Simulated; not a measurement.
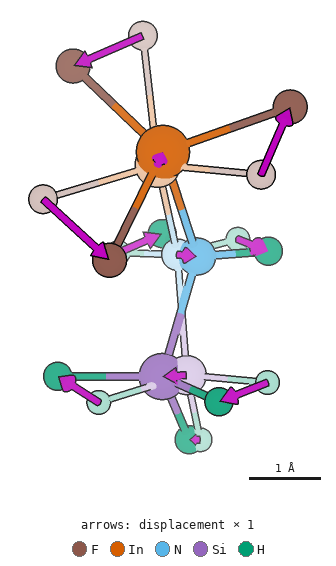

This is a relaxation of InSiNH$_{5}$F$_{3}$ (coarse preliminary run). The starting structure is drawn faded, the final one solid; purple arrows show the displacements, at their true length. The two geometries are superimposed by the best rigid fit.

The picture is a ball-and-stick view, seen from a free direction.

The start comes from a force field.

Computed with RKS PBE-D4/def2-SVP.

Input file:
```yaml
crystal:
  periodic: [false, false, false]
  atoms:
    - {symbol: F, position_ang: [-1.977900, -1.613900, 0.829800]}
    - {symbol: In, position_ang: [-0.296500, -1.594900, -0.111900]}
    - {symbol: F, position_ang: [1.082900, -2.154400, 1.126900]}
    - {symbol: F, position_ang: [-0.298800, -2.840000, -1.623700]}
    - {symbol: N, position_ang: [0.142700, 0.326100, -0.847700]}
    - {symbol: Si, position_ang: [0.208200, 1.475200, 0.557000]}
    - {symbol: H, position_ang: [-0.575900, 0.655900, -1.486000]}
    - {symbol: H, position_ang: [1.102100, 0.359600, -1.325400]}
    - {symbol: H, position_ang: [1.264700, 1.045900, 1.533300]}
    - {symbol: H, position_ang: [0.513500, 2.815300, 0.097200]}
    - {symbol: H, position_ang: [-1.099700, 1.468300, 1.270800]}
basis:
  gaussian: {orbitals: def2-SVP}
hamiltonian: {xc: pbe, dispersion: d4}
relax: {f_tol: 0.03, max_steps: 200}
```

Command:
```bash
dft run in.yaml --threads 4 --pin off --events-out ev --progress --plain --max-ram 11315MiB
```

### Atoms of which element are displaced furthest, and by how much?

Fluorine: up to 1.30 Å, against 0.89 Å for hydrogen.

### Describe the change and its energy.

Over 18 geometry steps the energy falls by 18.8 kcal/mol. The largest force component goes from 2.3 to 0.013 eV/Å. The forces were under the threshold at step 6 (counted from 0), but the run went on from there. The atom that moves furthest after the best rigid fit is F3 (1.30 Å). Largest moves by element: F 1.30 Å, H 0.89 Å, Si 0.35 Å, N 0.31 Å, In 0.26 Å. Near-neighbour distances that change, for instance: In2–N5 2.103 → 2.297 Å, In2–F3 1.937 → 1.998 Å, Si6–H10 1.449 → 1.506 Å, F1–In2 1.927 → 1.975 Å. Among the angles between lasting bonds that change: F3–In2–N5 109.8° → 88.0°, F1–In2–F3 107.8° → 117.6°, F1–In2–N5 111.2° → 101.6°. Among other motions, groups turn about In2–N5 by about 60°. Cost: 68 s on 4 threads of Intel Xeon @ 2.50GHz, with other jobs on the host.
